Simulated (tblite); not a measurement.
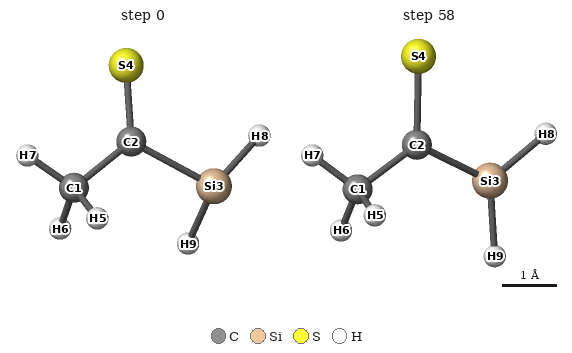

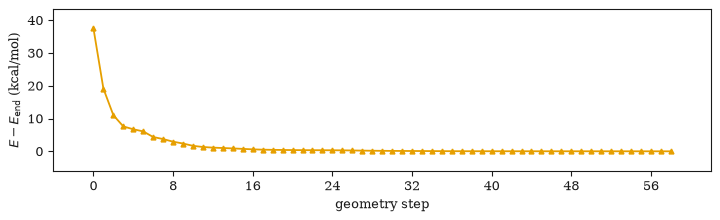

First and last geometry of a relaxation of C2H5SSi (multiplicity 2), with the history of the run. A ball-and-stick model, seen at a tilt.

Level of theory: GFN2-xTB geometry optimisation, gas phase in tblite 0.8.0. 

Q: What do the curves and the structures tell?

A: It converged. The atom that moves furthest after the best rigid fit is H9 (0.49 Å). Largest moves by element: H 0.49 Å, Si 0.44 Å, S 0.41 Å, C 0.07 Å. Among the contacts that change: C2–S4 1.434 → 1.684 Å, C2–Si3 1.865 → 1.811 Å, Si3–H9 1.487 → 1.456 Å, C1–H5 1.119 → 1.092 Å. Among the angles between lasting bonds that change: C2–Si3–H9 104.6° → 121.9°, C2–Si3–H8 110.5° → 119.8°, H8–Si3–H9 111.3° → 118.3°. Over 58 geometry steps the energy falls by 37.5 kcal/mol. The run took 0.24 s on 1 thread of Arm Neoverse V1, on a shared host.
